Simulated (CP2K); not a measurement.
Furfural has these distinct O atoms: O1 (bonded to C) and O7 (bonded to 2 C).

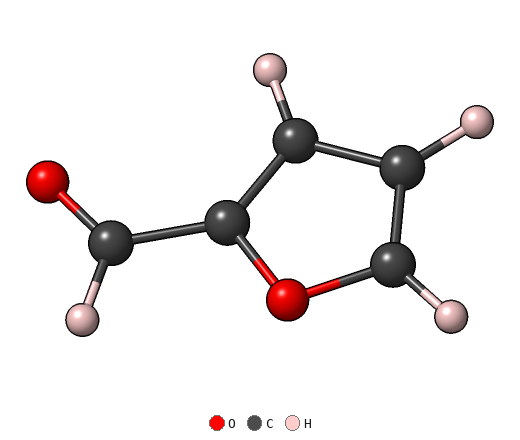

The molecule (oxygen red, carbon dark grey, hydrogen pink).

```xyz
11

O    -2.7295    1.0287    0.3281
C    -2.0676    0.0131    0.1151
C    -0.6179   -0.0022    0.0352
C     0.3565    0.9666    0.1512
C     1.6060    0.3169   -0.0326
C     1.3224   -1.0102   -0.2488
O    -0.0201   -1.2308   -0.2138
H    -2.5510   -0.9812   -0.0334
H     0.1700    2.0168    0.3449
H     2.5932    0.7646   -0.0099
H     1.9382   -1.8824   -0.4360
```

Their partial O K spectra (CP2K XAS_TDP, all-electron GAPW, PBEh(45%), aug-cc-pVDZ, TDA, GW2X-corrected core level, no relativity) are given in random order, each times the number of alike atoms.

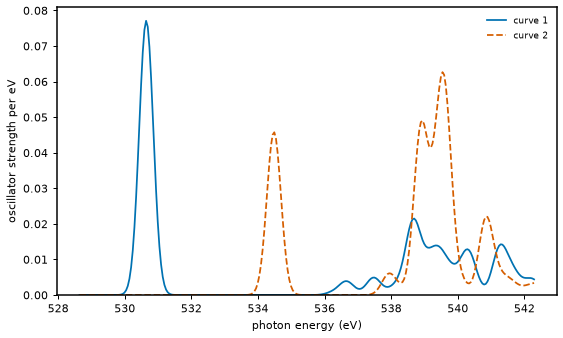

Gaussian full width 0.5 eV, oscillator strength per eV, alike atoms added, rows of zeros left out.

**Question.** Which curve belongs to which atom?

Curve 1: O1 (bonded to C), leading line at 530.64 eV (f = 0.041 an atom), ionisation energy 537.65 eV, term value 7.01 eV. Curve 2: O7 (bonded to 2 C), leading line at 534.48 eV (f = 0.024 an atom), ionisation energy 540.08 eV, term value 5.60 eV. The leading line of an atom is its first one with 35 % of the strongest within 2.5 eV of its lowest line over the strength cut. A line lies at the core ionisation energy, which rises as an atom loses charge to its neighbours or to a π system, less the term value, which is large for a low π* or σ* orbital with weight on that atom.

Measured cost: 20 s on 4 threads of Arm Neoverse V1, shared host (CP2K, core-level spectrum, PBEh(45%), all-electron, C5H4O2, 11 atoms, basis aug-cc-pVDZ).

[Banner, clock and machine lines of the logs are left out without a mark of their own.]

[Logs are printed without paths, hosts, clocks, repeated set-up lines and the standing remarks that a program may print on its own settings, such as how far it seeks lower states.]

[Hosts, paths, dates, database ids (printed as entryN), source tags and the programs' standing remarks are cut or masked in the printed files.]
